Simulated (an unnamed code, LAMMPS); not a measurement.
# How settings change the result for Li+ BF4- in ethylene carbonate and dimethyl sulfoxide and propylene carbonate at 380 K (188 atoms), part 4 of 4

Aim: see how far forces, energy, pressure and gap of Li+ BF4- in ethylene carbonate and dimethyl sulfoxide and propylene carbonate at 380 K (188 atoms) move when the settings change, and what each change costs. A setting counts as converged where the r.m.s. difference of forces stays under 1 % of the r.m.s. force.

unnamed code; Kohn-Sham DFT, PBE+D3(BJ), PAW (set soft_2), plane waves.

The cell: 44 C, 34 O, 76 H, 4 S, 5 B, 20 F and 5 Li. The network of contacts between molecules at the start is that of the classical potential that made the cell. The density was typed from a rule of thumb and may lie off the real one at this temperature. Only the Γ point is sampled in the main run, in a cell whose shortest periodic width is 13 Å.

So far. Step 11 (Functional BLYP+D3(BJ)): Forces differ from the reference by 151 meV/Å r.m.s., 14 % of their size; the pressure by +0.40 GPa and the gap by -0.016 eV. Step 12 (A changed input): The fault in the input: an unknown element (crystal.atoms[0].symbol = "c"). The fix is to type the element's symbol rightly.

## 13. Other settings

Changed here: scf.mixing.algorithm = "msr1", scf.mixing.beta = 0.1 and scf.mixing.ndim = 2.

input.yaml

```yaml
crystal:
  lattice:
    - [13.28698, 0.0, 0.0]
    - [0.0, 13.28698, 0.0]
    - [0.0, 0.0, 13.28698]
  atoms:
    [... the 188 atom lines of step 3 ...]
kpoints:
  mp_grid: { grid: [1, 1, 1] }
hamiltonian:
  xc: pbe
  dispersion: d3bj
scf:
  occupations: { method: fixed }
  mixing: { algorithm: msr1, beta: 0.1, ndim: 2 }
output:
  forces: true
  stress: true
  populations: true
  dos:
    method: { smearing: { sigma: 0.08 } }
    de: 0.1
    projected: { site_lists: { B: [B], C: [C], F: [F], H: [H], Li: [Li] } }
  eigenvalues: true
```

Command:

```sh
dft run input.yaml --threads 8 --pin off --max-ram 15872MiB --backend cpu --events-out ev --progress --plain --runs-dir out
```

Numbers of over 12 decimals in the logs are rounded to 6 here.

The log of the run:

```text
[...]
Crystal: 188 atoms, lattice volume = 2345.734 Å³
Basis set: ecut = 420 eV, 45817 PW (Γ), exchange–correlation on 180×180×180 points (8 copies of the dense FFT grid, shifted against one another)
Bands: 513, of which v1, the nominal top of the filled ones, is band 325 counted from 1 (324 counted from 0)
Symmetry: 1 space group operations
[...]
k-points: 1
[...]
SCF iter   1: F=—  HF=-53142.475447 eV  |F-HF|=—  |Δ(HF+E_count)|=         —  Δρ=5.80e-3  dr2=1.03e0  ethr=1.77e-3  ⟨swp⟩=5.0  Hψ=1857  notcnv=0  defer=183
[...]
SCF iter  16: F=—  HF=-53142.182875 eV  |F-HF|=—  |Δ(HF+E_count)|=   1.35e-8  Δρ=3.20e-6  dr2=2.23e-7  ethr=1.54e-11  ⟨swp⟩=18.0  Hψ=3769  notcnv=0
SCF iter  17: F=-53142.182875 eV  HF=-53142.182875 eV  |F-HF|=8.05e-8  |Δ(HF+E_count)|=   2.99e-8  Δρ=1.97e-6  dr2=9.30e-8  ethr=1.54e-11  ⟨swp⟩=2.0  Hψ=1735  notcnv=0
SCF 1 converged in 17 iterations: F = -53142.182875 eV  dr2 = 9.30e-8
[...]
SCF converged after 17 iterations
Free energy (F): -53142.182875 eV
[...]
Internal energy: -53142.182875 eV  (E = F + TS)
E sigma→0 (E₀):  -53142.182875 eV
Fermi energy:    -0.028488 eV
[...]
Σ components = -53142.182875   (vs F -53142.182875, Δ=0.00e0)
--- Forces (eV/Å), atoms counted from 1 ---
  atom   1  C      0.19993123    -1.40034705    -1.67554851
  atom   2  C     -0.52968044     0.94703474     4.96818462
  atom   3  C     -1.76070129     0.24430930     0.55662070
  atom   4  O      0.70718173     1.47120252    -4.57147653
[...]
atom 188  Li     0.54820438    -0.74163360     0.37378902
  max |Σ_I F_I| component: 1.77e-4 eV/Å
--- Stress (GPa, compression-positive) ---
        2.870992      -0.665095       0.345883
       -0.665097       2.184992      -0.235949
        0.345887      -0.235951       2.674103
  P = ⅓ Tr σ = 2.5767 GPa (25.767 kbar)
--- Band table (eV) ---
[...]
--- Löwdin populations: 188 sites ---
  site symbol       q [e]
     0      C      4.5029
     1      C      3.8942
     2      C      4.0722
[...]
187     Li      2.2022
  spilling = 0.012572 (of n_electrons = 650.000000)
```

Elapsed: 16 s, on 8 threads of Intel Xeon Platinum 8559C (Emerald Rapids), shared host; peak memory 3.5 GiB.

Forces differ from the reference by 0.018 meV/Å r.m.s., 0.0017 % of their size, well within a tolerance of 1 %.

## 14. Cost against change

Differences are against the plane-wave reference (Kohn-Sham DFT, PBE+D3(BJ), PAW (set soft_2), plane waves), whose r.m.s. force component is 1.08 eV/Å. Energies are set beside the reference only for runs with its functional, potentials and electron count. The program adds a Pulay correction for the finite basis to its stress, so pressure follows the cutoff otherwise than in a code without one. Times are for 8 threads of Intel Xeon Platinum 8559C (Emerald Rapids), shared host. The reference's time includes grids, which some other runs skip.

```
                                                                         run  Δ force, r.m.s. (meV/Å)  share of r.m.s. force (%)  Δ energy (meV/atom)  Δ pressure (GPa)  Δ gap (eV)  cycles     time  host memory (GiB)
                                                                   reference                        -                          -                    -                 -           -      11     14 s                3.6
                                                    support functions medium                     5.49                      0.507                -4.72           -0.0219     -4.0e-4      17    2 min                7.3
                                                       support functions low                     5.53                      0.510                -4.72           -0.0219      -0.002      15  1.8 min                7.0
                                                                k-mesh 2×2×2                    0.206                      0.019              -0.0353            7.0e-4      1.0e-4      11  2.3 min                 12
                                                own harder PAW set (1050 eV)                     10.9                       1.01                    -            0.0166      0.0029      17     94 s                 13
                                                               cutoff 600 eV                      4.6                      0.425                -3.62           -0.0182     -2.0e-4      11     21 s                5.6
                                                            spin polarised §                    0.017                     0.0015                    0                 0           0      12     15 s                4.1
                                           functional r2SCAN+D3(BJ) (500 eV)                      201                       18.5                    -             -1.91       0.490      11     34 s                7.1
                                                      functional BLYP+D3(BJ)                      151                       14.0                    -             0.398     -0.0163      11     13 s                3.6
scf.mixing.algorithm = "msr1", scf.mixing.beta = 0.1 and scf.mixing.ndim = 2                    0.018                     0.0017                    0                 0      1.0e-4      17     16 s                3.5
```

§ No starting moments were typed, so this run doesn't test for magnetism.

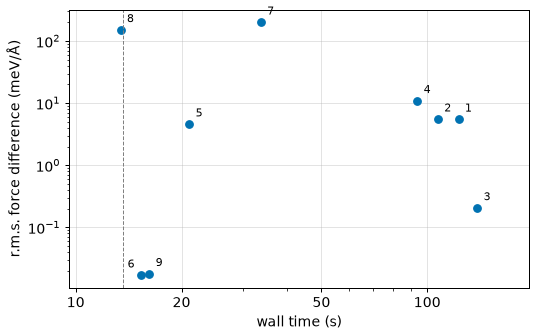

Force difference from the reference against wall time; the dashed line marks the reference's time. Points: 1 support functions medium; 2 support functions low; 3 k-mesh 2×2×2; 4 own harder PAW set (1050 eV); 5 cutoff 600 eV; 6 spin polarised; 7 functional r2SCAN+D3(BJ) (500 eV); 8 functional BLYP+D3(BJ); 9 scf.mixing.algorithm = "msr1", scf.mixing.beta = 0.1 and scf.mixing.ndim = 2.

## 15. What the reference run shows

The comparisons rest on this run, so its electronic structure is set out here.

Length of the force by element:

```
element  coordination  atoms  mean length of the force (eV/Å)  spread  least   most
      B           all      5                             1.87   0.513   1.44   2.80
      C           all     44                             2.44    1.18  0.529   5.97
      F           all     20                             1.27   0.646  0.523   2.95
      H           all     76                             1.04   0.558  0.111   2.57
     Li           all      5                            0.549   0.258  0.223  0.995
      O           all     34                             1.73    1.02  0.215   4.85
      S           all      4                             2.64    1.25   1.23   4.48
```

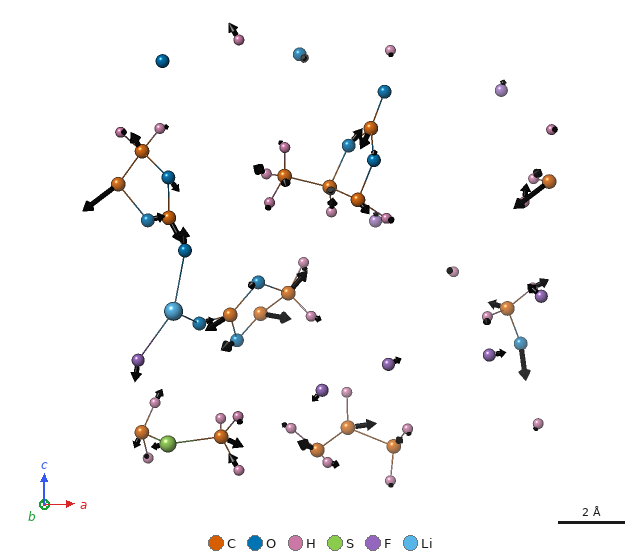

Forces as arrows; the longest in the cell is 5.97 eV/Å. Drawn is a slice 4 Å thick, seen along the normal of the ac plane. Bonds to atoms that aren't drawn are left out.

Intrinsic-atomic-orbital charges by element:

```
element  coordination  atoms  mean charge (e)  spread   least    most
      B           all      5            0.855  0.0102   0.840   0.870
      C           all     44          -0.0896   0.477  -0.724   0.675
      F           all     20           -0.440    0.02  -0.467  -0.386
      H           all     76            0.197  0.0165   0.160   0.232
     Li           all      5            0.775  0.0153   0.757   0.796
      O           all     34           -0.445   0.204  -0.980  -0.283
      S           all      4             1.18  0.0187    1.15    1.20
```

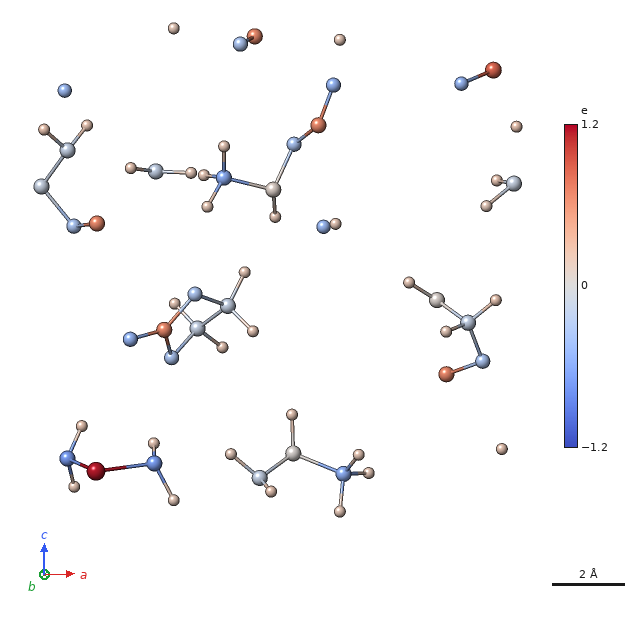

Atoms coloured by intrinsic-atomic-orbital charge. Drawn is a slice 4 Å thick, seen along the normal of the ac plane. Bonds to atoms that aren't drawn are left out.

Density of states as counts of states in windows of 1 eV (from the Fermi level), total and the larger projections:

```
from (eV)  to (eV)  total   C p   F p   H s
      -10       -9   11.3   4.0   0.0   1.8
       -9       -8   33.5   9.9   5.2   3.0
       -8       -7   39.8  11.4   7.5   5.0
       -7       -6   72.5  18.9  17.7   7.1
       -6       -5   52.5  20.3   3.9   7.9
       -5       -4   77.8  20.9  22.7  10.1
       -4       -3   63.8   9.7  30.1   5.1
       -3       -2   71.2   7.6  22.5   4.8
       -2       -1   12.5   2.2   1.3   0.9
       -1        0    5.5   0.5   0.0   0.2
        0        1    0.8   0.1   0.0   0.0
        1        3    0.0   0.0   0.0   0.0
        3        4   16.2   7.8   0.0   0.8
        4        5   30.9   6.7   0.1   4.9
```

With fixed occupations the program's Fermi level is the highest filled level; weight inside the gap is the broadening of levels at its edges.

Between -26 and -10 eV lie 199 more states.

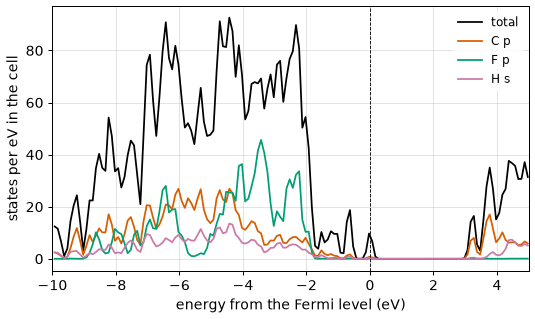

Total and projected density of states, with the broadening of the input.

Not all projections were asked for or kept, so they needn't add up to the total.

The levels nearest the highest filled one (over half full), pooled over k-points and spins:

```
level less the highest filled one (eV)  occupation
                                 -1.52           2
                                 -1.26           2
                                 -1.06           2
                                -0.675           2
                                -0.647           2
                                     0           2
                                  3.19           0
                                  3.28           0
                                  3.60           0
                                  3.68           0
                                  3.76           0
                                  3.77           0
```

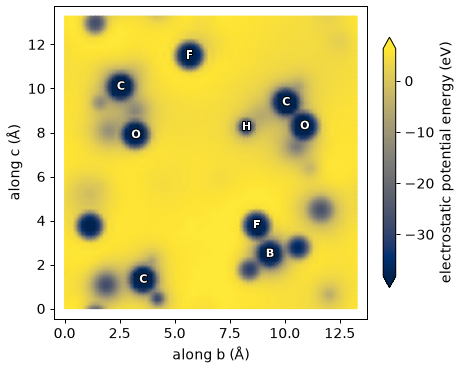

Electrostatic potential energy in the bc plane at fractional x = 0.042, with atoms of C and O and H and B and F within 0.2 Å of it. With pseudopotentials it is smooth inside the atoms' cores, unlike the true potential. The map starts off the cell's origin, so that atoms lie inside it.

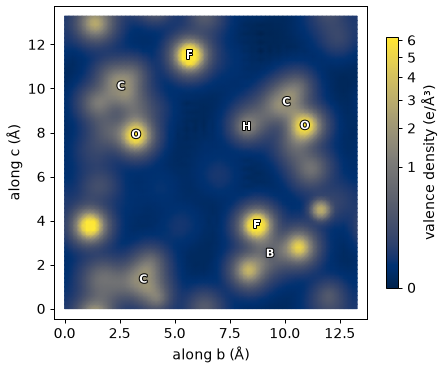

Valence density in the bc plane at fractional x = 0.042, with atoms of C and O and H and B and F within 0.2 Å of it. It is the smooth field of the valence electrons, not physical close to the nuclei. The map starts off the cell's origin, so that atoms lie inside it. The colour scale is stretched toward low values.

Mean intrinsic-atomic-orbital charges: B +0.86, C -0.09, F -0.44, H +0.20, Li +0.78, O -0.45 e.

## 16. Local order

These statistics describe the geometry on which the runs were made.

Density 1.24 g/cm³, 12.48 Å³ an atom.

Pair distribution functions g(r), in bins of 0.2 Å:

```
r (Å)  total   H-H    H-C   H-O   H-F   H-B  H-Li
 1.00   2.09  0.00  11.05  0.00  0.00  0.00  0.00
 1.20   1.64  0.00   6.80  0.00  0.00  0.00  0.00
 1.40   1.91  0.00   0.00  0.00  0.00  0.00  0.00
 1.60   0.35  0.81   0.00  0.00  0.00  0.00  0.00
 1.80   1.01  4.85   0.00  0.00  0.00  0.00  0.00
 2.00   0.68  0.09   0.74  2.42  0.00  0.00  0.00
 2.20   1.54  0.62   2.58  0.55  0.61  0.00  0.00
 2.40   1.01  1.61   0.48  0.54  0.30  0.00  0.00
 2.60   0.61  1.06   0.50  1.17  0.72  0.00  0.00
 2.80   0.79  0.96   1.00  1.60  0.94  0.31  0.00
 3.00   0.85  0.89   1.17  1.16  1.02  1.09  0.54
 3.20   0.87  0.73   0.92  1.69  0.84  0.24  0.47
 3.40   0.82  0.76   0.87  0.66  0.74  1.69  1.23
 3.60   0.96  0.93   1.02  1.23  1.28  1.53  1.13
 3.80   0.92  0.87   0.70  1.00  1.23  1.52  1.19
 4.00   0.88  0.97   0.75  1.04  0.84  1.06  0.47
 4.20   0.98  0.72   0.76  1.42  0.87  1.67  0.83
 4.40   1.03  0.92   1.04  0.86  1.42  1.14  1.62
 4.60   0.94  0.93   0.98  0.85  1.04  1.06  1.29
 4.80   0.98  0.84   1.04  0.89  1.19  0.74  1.18
 5.00   1.08  0.97   1.09  1.11  1.27  1.28  1.26
 5.20   1.10  0.81   1.04  1.19  1.21  1.09  1.91
 5.40   1.04  1.10   0.91  0.98  1.16  1.51  1.10
 5.60   1.10  1.12   1.00  1.14  0.86  0.78  1.72
 5.80   1.08  1.01   1.02  1.00  1.36  1.18  1.46
 6.00   1.03  1.00   1.05  1.00  0.97  1.09  1.10
 6.20   1.02  1.07   0.98  0.90  1.02  1.14  1.28
 6.40   0.99  0.92   1.12  1.06  0.96  1.14  0.91
```

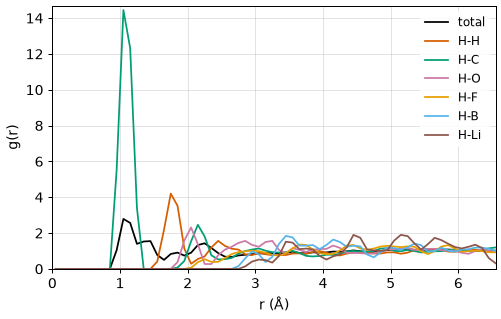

Pair distribution functions, lightly smoothed.

Local excerpt of 9 atoms (numbers count through the whole input) about C113, which bears the longest force; x, y, z are measured from there.

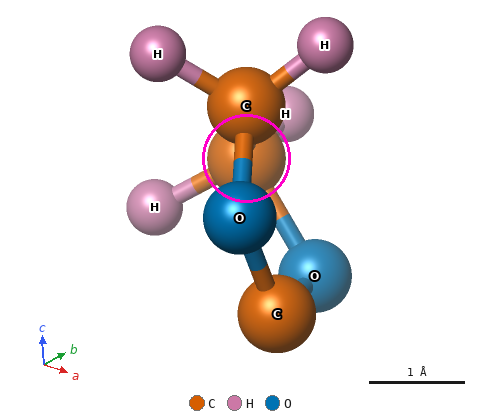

The atoms of the table, within 2.2 Å (arrows a, b, c point along x, y, z); some may hide others; the central atom is ringed.

```
atom      x      y      z  distance (Å)  intrinsic-atomic-orbital charge (e)     Fx     Fy  Fz (eV/Å)
C113   0.00   0.00   0.00          0.00                                -0.12  -4.15   2.50      -3.49
H117  -0.41   1.07   0.00          1.14                                 0.21   0.60  -1.22       1.03
H118  -0.82  -0.60  -0.58          1.16                                 0.16   0.29   0.43       1.92
C112   0.69  -0.68   1.07          1.44                                -0.15  -1.17  -0.78       1.99
O114   0.91   0.00  -1.12          1.45                                -0.33   1.53  -0.52       0.44
H115  -0.01  -1.26   1.71          2.13                                 0.23   0.32   0.50      -0.03
C110   1.48  -1.21  -0.94          2.13                                 0.66   1.35  -1.45      -2.56
H116   1.28  -0.03   1.71          2.14                                 0.21   0.55   0.10       0.11
O111   1.43  -1.64   0.34          2.21                                -0.32   0.92  -0.28      -1.24
```

## 17. Results

```json
{"free energy per atom": "-282.6712 eV/atom", "pressure": "2.577 GPa", "r.m.s. force component": "1.083 eV/Å", "gap (highest filled to lowest empty level)": "3.192 eV", "wall time of the 10 DFT runs": "9.6 min"}
```

**Reading.** Tightening the reference moves its forces by 0.42 % with a cutoff of 600 eV and 0.019 % with the k-mesh 2×2×2, within the tolerance. Of the other numerical variants, scf.mixing.algorithm = "msr1", scf.mixing.beta = 0.1 and scf.mixing.ndim = 2 (0.0017 %), support functions medium (0.51 %) and support functions low (0.51 %) stay within 1 % of the reference. Among the changes of functional, dispersion, potentials or spin set against this reference that can be judged, functional r2SCAN+D3(BJ) (500 eV) moves the forces most, by 201 meV/Å r.m.s. (19 %). Left aside here: spin polarised (0.017 meV/Å). At 188 atoms the fastest of the runs at a preset level, support functions low, takes roughly 7.9 times the time of plane waves (whose run also made extra analyses, so the like-for-like ratio is larger), in 15 SCF cycles against 11. Differences between support functions and plane waves include what basis error the plane-wave run still has.

The highest filled and lowest empty levels differ by 3.19 eV (at Γ alone); a semilocal functional tends to put such gaps too low. In a disordered cell it changes from sample to sample and from frame to frame.

Caveats: In the spin-polarised runs the search for a state of lower energy was switched off. The force components of 1.1 eV/Å r.m.s. hold both thermal displacement and the mismatch between the potential that made the cell and DFT, above all in bond lengths inside molecules. The pressure of 2.6 GPa is that of one thermal frame, in which the classical model's bond lengths enter as well as the volume, without the kinetic term and with the strain of bonds inside molecules.

[Logs are printed without paths, hosts, clocks, repeated set-up lines and the standing remarks that a program may print on its own settings, such as how far it seeks lower states.]

[Hosts, paths, dates, database ids (printed as entryN), source tags and the programs' standing remarks are cut or masked in the printed files.]
